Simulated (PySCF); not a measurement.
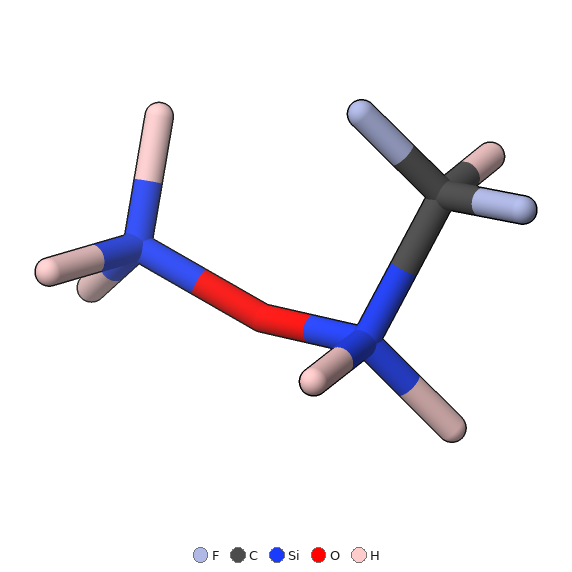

The geometry was computed by an optimisation with PBE0-D3(BJ)/def2-SVP. No frequency run is at hand to confirm it as a minimum. Level of theory: ωB97X-D/def2-SVPD, gas phase (PySCF 2.14.0). Excitations: vertical, linear response.

**What is the lowest vertical singlet excitation?**

7.16 eV.

**What is the HOMO energy (Kohn–Sham orbital)?**

−10.40 eV.

**Give the mean static polarisability at this level.**

69.1 bohr³.

**What is the HOMO–LUMO gap?**

11.75 eV.

Time and hardware: the TDDFT wB97X-D/def2-SVPD run behind this (12 atoms in its input) took 2.5 min on one thread of Arm Neoverse V1, with a peak memory of 0.91 GiB. The host was shared with other jobs, which can slow a run.
